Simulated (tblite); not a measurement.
# C4H14FNSi3: geometry relaxation

The run: geometry relaxation of C4H14FNSi3. Method and program: GFN2-xTB geometry optimisation, gas phase (tblite 0.8.0).

It belongs to a series of runs on one base structure; here: H on C replaced by CH=NMe.

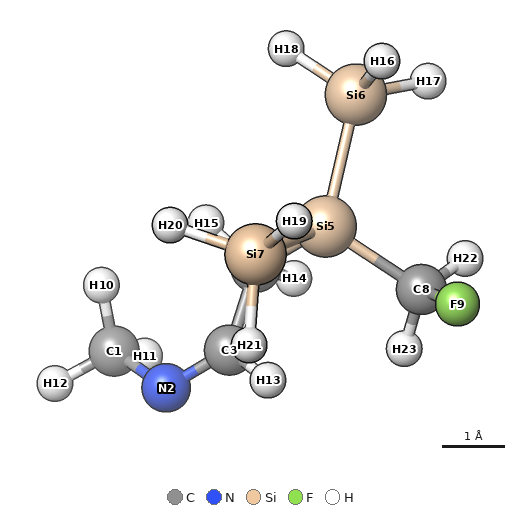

Figure 1. The structure as given in the input (ball-and-stick view, seen at a tilt; atoms are numbered from 1 in the order of the input).

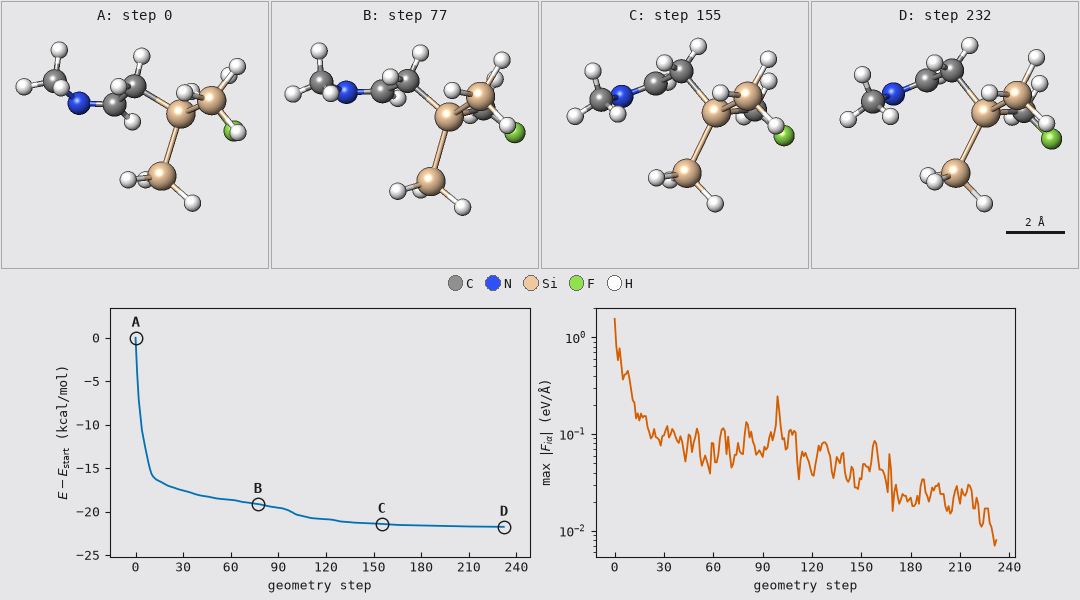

Figure 2. Frames of the relaxation (ball-and-stick view, seen at a tilt) above the curves, on which the letters mark them (steps are counted from 0).

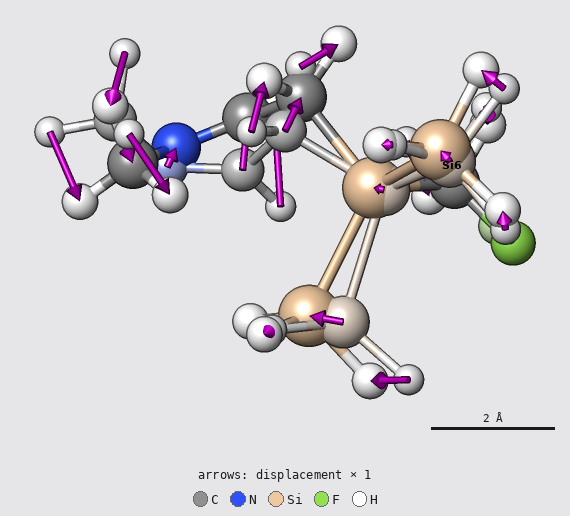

Figure 3. Start (faint) and end (solid) with the displacements as pink arrows, at true length (ball-and-stick view, seen at a tilt). The two geometries are laid on each other by the best rigid fit. Over 232 geometry steps the energy falls by 21.8 kcal/mol. Largest force component: 1.6 eV/Å at the start, 0.008 eV/Å at the end. H13 moves most after the best rigid fit: 1.70 Å. Largest moves by element: H 1.70 Å, C 0.90 Å, F 0.80 Å, Si 0.58 Å, N 0.36 Å. Among the contacts that change: Si5–Si6 2.206 → 2.343 Å, Si5–Si7 2.259 → 2.342 Å, Si5–C8 1.862 → 1.942 Å, C4–Si5 1.886 → 1.945 Å. Among the angles that change: Si5–Si7–H21 104.2° → 114.3°, C4–Si5–Si7 103.3° → 112.8°, Si6–Si5–Si7 113.0° → 120.9°. (Atoms are counted from 1 in the order of the input.)

The input and output of the run follow.

Input file:
```
{"job": {"kind": "relax", "xc": "GFN2-xTB", "basis": "xTB"}, "charge": 0, "multiplicity": 1}
C      3.324200     1.001100     0.310100
N      2.682500     0.478400    -0.861800
C      1.548000    -0.037800    -0.754100
C      0.748700    -0.127700     0.494400
Si    -1.040100    -0.324700    -0.070800
Si    -2.513500    -0.098700     1.554800
Si    -1.254400     1.245800    -1.679900
C     -1.158200    -2.032200    -0.802900
F     -2.022900    -2.121000    -1.874200
H      2.620300     1.640000     0.895400
H      3.685500     0.159100     0.933000
H      4.212500     1.600000     0.063200
H      1.087200    -0.430400    -1.674800
H      1.070500    -1.082300     0.990300
H      0.815200     0.739600     1.162000
H     -3.825000     0.247400     0.984500
H     -2.749900    -1.375400     2.279300
H     -2.072700     0.897800     2.530300
H     -2.604500     1.369300    -2.178200
H     -0.698000     2.496900    -1.111700
H     -0.286200     0.838200    -2.713000
H     -1.441400    -2.741500     0.008100
H     -0.132700    -2.315000    -1.114900
```

The first line tells a small driver script what to run in tblite; the rest is the geometry in Å.

Run as:
```bash
OMP_NUM_THREADS=1 python <driver script> task.json out
```

Output:
```
step      E/eV     max force
  0    -774.19172    2.142
  1    -774.36781    1.121
  2    -774.49993    0.676
  3    -774.57855    0.807
  4    -774.65211    0.562
  5    -774.69414    0.425
  6    -774.73539    0.443
  7    -774.77275    0.455
  8    -774.81132    0.465
  9    -774.84418    0.389
 10    -774.86966    0.291
 11    -774.88339    0.285
 12    -774.89179    0.296
 13    -774.89869    0.169
 14    -774.90304    0.168
 15    -774.90666    0.149
 16    -774.91078    0.228
 17    -774.91528    0.211
 18    -774.91977    0.156
 19    -774.92421    0.159
 20    -774.92834    0.142
 21    -774.93170    0.157
 22    -774.93435    0.132
 23    -774.93665    0.100
 24    -774.93898    0.122
 25    -774.94173    0.107
 26    -774.94475    0.122
 27    -774.94743    0.112
 28    -774.94952    0.092
 29    -774.95146    0.105
 30    -774.95364    0.109
 31    -774.95590    0.115
 32    -774.95795    0.128
 33    -774.95992    0.103
 34    -774.96221    0.109
 35    -774.96500    0.118
 36    -774.96807    0.115
 37    -774.97076    0.127
 38    -774.97287    0.111
 39    -774.97489    0.127
 40    -774.97697    0.127
 41    -774.97881    0.105
 42    -774.98026    0.072
 43    -774.98140    0.068
 44    -774.98243    0.091
 45    -774.98356    0.120
 46    -774.98489    0.113
 47    -774.98641    0.081
 48    -774.98809    0.086
 49    -774.98992    0.130
 50    -774.99167    0.147
 51    -774.99313    0.111
 52    -774.99427    0.067
 53    -774.99520    0.054
 54    -774.99599    0.077
 55    -774.99668    0.070
 56    -774.99723    0.063
 57    -774.99776    0.058
 58    -774.99838    0.053
 59    -774.99958    0.084
 60    -775.00017    0.088
 61    -775.00106    0.076
 62    -775.00186    0.073
 63    -775.00309    0.080
 64    -775.00469    0.100
 65    -775.00664    0.141
 66    -775.00853    0.155
 67    -775.01027    0.125
 68    -775.01163    0.088
 69    -775.01225    0.120
 70    -775.01359    0.064
 71    -775.01447    0.051
 72    -775.01555    0.080
 73    -775.01663    0.080
 74    -775.01790    0.077
 75    -775.01910    0.084
 76    -775.02031    0.071
 77    -775.02125    0.076
 78    -775.02242    0.068
 79    -775.02380    0.105
 80    -775.02544    0.144
 81    -775.02716    0.142
 82    -775.02887    0.132
 83    -775.03067    0.114
 84    -775.03255    0.090
 85    -775.03410    0.098
 86    -775.03506    0.084
 87    -775.03638    0.077
 88    -775.03765    0.075
 89    -775.03893    0.082
 90    -775.03996    0.074
 91    -775.04089    0.094
 92    -775.04200    0.098
 93    -775.04366    0.100
 94    -775.04625    0.122
 95    -775.04862    0.105
 96    -775.05158    0.104
 97    -775.05516    0.128
 98    -775.06005    0.148
 99    -775.06296    0.271
100    -775.06873    0.206
101    -775.07189    0.144
102    -775.07547    0.098
103    -775.07680    0.119
104    -775.07883    0.080
105    -775.08124    0.089
106    -775.08266    0.142
107    -775.08433    0.116
108    -775.08609    0.138
109    -775.08811    0.129
110    -775.09017    0.134
111    -775.09163    0.072
112    -775.09230    0.048
113    -775.09270    0.060
114    -775.09328    0.068
115    -775.09386    0.074
116    -775.09460    0.081
117    -775.09544    0.076
118    -775.09622    0.063
119    -775.09674    0.051
120    -775.09707    0.043
121    -775.09740    0.046
122    -775.09789    0.051
123    -775.09868    0.068
124    -775.09976    0.083
125    -775.10106    0.086
126    -775.10261    0.085
127    -775.10442    0.098
128    -775.10632    0.110
129    -775.10796    0.096
130    -775.10897    0.069
131    -775.10944    0.076
132    -775.10998    0.058
133    -775.11044    0.043
134    -775.11112    0.050
135    -775.11184    0.065
136    -775.11273    0.065
137    -775.11350    0.053
138    -775.11405    0.068
139    -775.11447    0.072
140    -775.11490    0.044
141    -775.11525    0.036
142    -775.11546    0.036
143    -775.11592    0.036
144    -775.11643    0.055
145    -775.11694    0.052
146    -775.11724    0.036
147    -775.11741    0.028
148    -775.11760    0.033
149    -775.11782    0.048
150    -775.11812    0.045
151    -775.11860    0.050
152    -775.11896    0.051
153    -775.11946    0.047
154    -775.11994    0.049
155    -775.12046    0.044
156    -775.12097    0.058
157    -775.12150    0.081
158    -775.12202    0.089
159    -775.12256    0.083
160    -775.12312    0.061
161    -775.12371    0.056
162    -775.12432    0.056
163    -775.12486    0.046
164    -775.12525    0.040
165    -775.12554    0.034
166    -775.12578    0.033
167    -775.12596    0.073
168    -775.12618    0.046
169    -775.12637    0.020
170    -775.12653    0.027
171    -775.12665    0.031
172    -775.12679    0.028
173    -775.12698    0.024
174    -775.12713    0.028
175    -775.12730    0.029
176    -775.12748    0.026
177    -775.12769    0.024
178    -775.12792    0.022
179    -775.12814    0.026
180    -775.12830    0.024
181    -775.12842    0.023
182    -775.12854    0.021
183    -775.12867    0.021
184    -775.12881    0.028
185    -775.12893    0.023
186    -775.12904    0.030
187    -775.12918    0.036
188    -775.12943    0.041
189    -775.12964    0.032
190    -775.12985    0.031
191    -775.13002    0.025
192    -775.13021    0.027
193    -775.13043    0.031
194    -775.13066    0.036
195    -775.13085    0.037
196    -775.13102    0.032
197    -775.13121    0.036
198    -775.13153    0.033
199    -775.13176    0.026
200    -775.13197    0.024
201    -775.13210    0.022
202    -775.13221    0.021
203    -775.13230    0.022
204    -775.13237    0.016
205    -775.13245    0.019
206    -775.13256    0.023
207    -775.13272    0.028
208    -775.13292    0.035
209    -775.13311    0.025
210    -775.13325    0.022
211    -775.13336    0.027
212    -775.13346    0.026
213    -775.13359    0.024
214    -775.13370    0.026
215    -775.13384    0.030
216    -775.13398    0.030
217    -775.13410    0.029
218    -775.13419    0.022
219    -775.13427    0.021
220    -775.13434    0.024
221    -775.13442    0.019
222    -775.13449    0.016
223    -775.13455    0.014
224    -775.13461    0.017
225    -775.13468    0.018
226    -775.13474    0.018
227    -775.13479    0.018
228    -775.13483    0.015
229    -775.13487    0.013
230    -775.13490    0.013
231    -775.13493    0.010
232    -775.13495    0.009
```

Trajectory as extended XYZ (Å, eV, eV/Å), 5 of the 233 frames kept, from step=0 to step=232:
```
23
Properties=species:S:1:pos:R:3:forces:R:3 step=0 energy=-774.19172
C     3.3242    1.0011    0.3101    0.1130   0.2190   0.5280
N     2.6825    0.4784   -0.8618    0.6780   0.1890  -0.2700
C     1.5480   -0.0378   -0.7541    0.1410   0.2250  -0.2240
C     0.7487   -0.1277    0.4944   -0.3960  -1.2740   0.2650
Si   -1.0401   -0.3247   -0.0708    0.0800   0.8760  -0.2050
Si   -2.5135   -0.0987    1.5548   -1.4320  -0.3500   1.5540
Si   -1.2544    1.2458   -1.6799    0.5940   0.5900  -0.6310
C    -1.1582   -2.0322   -0.8029    0.7010  -1.2490   0.2520
F    -2.0229   -2.1210   -1.8742    0.2400  -0.2080   0.3690
H     2.6203    1.6400    0.8954    0.5840  -0.3900  -0.1360
H     3.6855    0.1591    0.9330   -0.3130   0.3820  -0.0820
H     4.2125    1.6000    0.0632   -0.3700  -0.1690  -0.2780
H     1.0872   -0.4304   -1.6748    0.5790   0.0450   0.4860
H     1.0705   -1.0823    0.9903   -0.0280   0.9690   0.0900
H     0.8152    0.7396    1.1620    0.4560  -0.4470  -0.1350
H    -3.8250    0.2474    0.9845    0.1210   0.0980   0.1750
H    -2.7499   -1.3754    2.2793    0.0250   0.3200  -0.0210
H    -2.0727    0.8978    2.5303   -0.1580   0.0290   0.0500
H    -2.6045    1.3693   -2.1782   -0.1810   0.1960  -0.1720
H    -0.6980    2.4969   -1.1117   -0.2920  -0.1080  -0.2030
H    -0.2862    0.8382   -2.7130   -0.3680   0.3220  -0.2560
H    -1.4414   -2.7415    0.0081   -0.1920   0.0200  -0.8110
H    -0.1327   -2.3150   -1.1149   -0.5850  -0.2850  -0.3450
23
Properties=species:S:1:pos:R:3:forces:R:3 step=58 energy=-774.99838
C     3.4201    1.1404    0.4637    0.0020   0.0250  -0.0070
N     2.9382    0.3113   -0.6040    0.0250   0.0020  -0.0050
C     1.8336   -0.2855   -0.5638    0.0080   0.0120   0.0000
C     0.7872   -0.2852    0.5024    0.0060  -0.0140   0.0120
Si   -1.0209   -0.1958   -0.1686   -0.0100  -0.0310  -0.0290
Si   -2.4726   -0.1304    1.6665   -0.0380   0.0170   0.0320
Si   -1.3352    1.3072   -1.9349    0.0120  -0.0270   0.0310
C    -1.2670   -1.9693   -0.9310   -0.0100   0.0210   0.0120
F    -2.4300   -1.9693   -1.6819   -0.0130  -0.0040  -0.0130
H     2.6550    1.7837    0.9087   -0.0250   0.0080   0.0230
H     3.8447    0.5138    1.2521   -0.0190   0.0040  -0.0030
H     4.2160    1.7661    0.0625    0.0190   0.0030  -0.0380
H     1.6231   -0.9065   -1.4308   -0.0100  -0.0040   0.0140
H     0.8983   -1.2149    1.0658   -0.0030  -0.0390  -0.0010
H     0.9716    0.5246    1.2084   -0.0040   0.0070   0.0030
H    -3.8253    0.2254    1.2356    0.0050  -0.0070   0.0150
H    -2.5686   -1.4096    2.3824   -0.0030   0.0140  -0.0040
H    -2.0715    0.8619    2.6705    0.0160   0.0000  -0.0230
H    -2.7723    1.3563   -2.2089   -0.0060   0.0380  -0.0310
H    -0.9101    2.6584   -1.5549    0.0090   0.0020   0.0070
H    -0.6515    0.9733   -3.1869    0.0150  -0.0120   0.0220
H    -1.4001   -2.7489   -0.1752    0.0370  -0.0160  -0.0110
H    -0.4673   -2.2800   -1.6087   -0.0130   0.0020  -0.0060
23
Properties=species:S:1:pos:R:3:forces:R:3 step=116 energy=-775.09460
C     2.7859    1.4578    0.1934    0.0140   0.0220   0.0140
N     2.7120    0.3088   -0.6653    0.0290   0.0280  -0.0140
C     1.8834   -0.6160   -0.4624   -0.0440  -0.0130   0.0010
C     0.8376   -0.7231    0.5856    0.0190  -0.0180   0.0180
Si   -0.9130   -0.2669   -0.1265    0.0170  -0.0080   0.0090
Si   -2.3592   -0.0803    1.7064   -0.0080  -0.0090   0.0080
Si   -0.7277    1.3934   -1.7675    0.0050   0.0120   0.0060
C    -1.4164   -1.9289   -1.0091    0.0340  -0.0220   0.0630
F    -2.7960   -2.0306   -1.0322   -0.0370   0.0320  -0.0640
H     1.8084    1.8867    0.4366    0.0010   0.0130  -0.0290
H     3.2846    1.1953    1.1301    0.0160  -0.0050   0.0110
H     3.3919    2.2057   -0.3161   -0.0080   0.0220  -0.0100
H     1.9234   -1.4345   -1.1748   -0.0040  -0.0340   0.0020
H     0.8077   -1.7466    0.9580   -0.0020  -0.0230  -0.0060
H     1.0720   -0.0721    1.4260   -0.0070   0.0140   0.0060
H    -3.7326    0.1914    1.2871    0.0110   0.0030  -0.0010
H    -2.3746   -1.2891    2.5366   -0.0140  -0.0070   0.0190
H    -1.9426    1.0179    2.5881    0.0060   0.0020  -0.0180
H    -2.0463    1.7506   -2.2982   -0.0060  -0.0210  -0.0070
H    -0.1683    2.6259   -1.2018   -0.0020  -0.0220   0.0020
H     0.1143    0.9985   -2.9001   -0.0060   0.0130   0.0080
H    -1.0633   -2.8173   -0.4754   -0.0010   0.0170  -0.0310
H    -1.0859   -1.9994   -2.0492   -0.0110   0.0030   0.0120
23
Properties=species:S:1:pos:R:3:forces:R:3 step=174 energy=-775.12713
C     2.6808    1.4576    0.0558    0.0040  -0.0030  -0.0060
N     2.6892    0.2350   -0.6993    0.0010  -0.0040   0.0080
C     1.9143   -0.7166   -0.4173    0.0030  -0.0030  -0.0030
C     0.8751   -0.7916    0.6403    0.0170  -0.0110   0.0010
Si   -0.8611   -0.2707   -0.0632   -0.0100   0.0110  -0.0180
Si   -2.3095   -0.0835    1.7675   -0.0010  -0.0050   0.0110
Si   -0.7522    1.4218   -1.6819   -0.0050   0.0010   0.0070
C    -1.3653   -1.8744   -1.0347   -0.0210  -0.0180   0.0030
F    -2.6123   -1.6799   -1.6048    0.0120   0.0000   0.0070
H     1.6726    1.8502    0.2234    0.0060   0.0080   0.0110
H     3.1590    1.3099    1.0290   -0.0080  -0.0070  -0.0180
H     3.2611    2.1894   -0.5042    0.0100   0.0120  -0.0020
H     2.0032   -1.5904   -1.0570    0.0050   0.0090   0.0130
H     0.8125   -1.8149    1.0101   -0.0110   0.0010   0.0040
H     1.1340   -0.1455    1.4780   -0.0020   0.0120  -0.0140
H    -3.6816    0.1925    1.3438    0.0140   0.0000   0.0030
H    -2.3514   -1.2788    2.6200   -0.0010   0.0070  -0.0070
H    -1.8838    1.0224    2.6341   -0.0090  -0.0050  -0.0070
H    -2.0550    1.5741   -2.3336    0.0160  -0.0070   0.0060
H    -0.4360    2.7127   -1.0573   -0.0190  -0.0020   0.0130
H     0.2491    1.1850   -2.7230    0.0130  -0.0050  -0.0030
H    -1.4588   -2.7589   -0.3977   -0.0080  -0.0030  -0.0050
H    -0.6886   -2.1183   -1.8586   -0.0060   0.0140  -0.0020
23
Properties=species:S:1:pos:R:3:forces:R:3 step=232 energy=-775.13495
C     2.7019    1.4343   -0.0119    0.0000   0.0030   0.0000
N     2.6969    0.1813   -0.7144   -0.0030  -0.0010   0.0010
C     1.9111   -0.7509   -0.3992   -0.0060  -0.0030  -0.0040
C     0.8663   -0.7786    0.6548    0.0060   0.0000   0.0020
Si   -0.8702   -0.2677   -0.0570    0.0040   0.0040   0.0030
Si   -2.3217   -0.1003    1.7744    0.0040  -0.0080   0.0000
Si   -0.7328    1.4512   -1.6423   -0.0030  -0.0040  -0.0050
C    -1.3859   -1.8595   -1.0419    0.0010   0.0050   0.0000
F    -2.6541   -1.6647   -1.5620   -0.0010  -0.0020  -0.0010
H     1.6988    1.8393    0.1606   -0.0050  -0.0010  -0.0010
H     3.1991    1.3233    0.9557    0.0010  -0.0060   0.0020
H     3.2740    2.1419   -0.6108    0.0040   0.0010  -0.0050
H     1.9972   -1.6500   -1.0026    0.0020  -0.0020   0.0000
H     0.7955   -1.7859    1.0647   -0.0020   0.0040   0.0020
H     1.1272   -0.1005    1.4663   -0.0020   0.0010   0.0020
H    -3.6995    0.1477    1.3545    0.0030   0.0010  -0.0030
H    -2.3370   -1.2951    2.6282   -0.0010   0.0040  -0.0010
H    -1.9181    1.0161    2.6374   -0.0020  -0.0010  -0.0040
H    -1.8993    1.4330   -2.5260   -0.0040   0.0010   0.0050
H    -0.7323    2.7484   -0.9525    0.0010   0.0010   0.0010
H     0.4627    1.3972   -2.4862    0.0010   0.0000   0.0060
H    -1.4474   -2.7606   -0.4249    0.0000   0.0020   0.0020
H    -0.7369   -2.0728   -1.8956    0.0020  -0.0010  -0.0050
```

Key numbers:

```csv
quantity,value
outcome,converged
total energy,−775.1350 eV
hardware,"1 CPU thread, shared host"
wall time,5 s
peak memory,0.18 GiB
```

Hardware: one thread of Arm Neoverse N1. The machine was shared with other jobs.
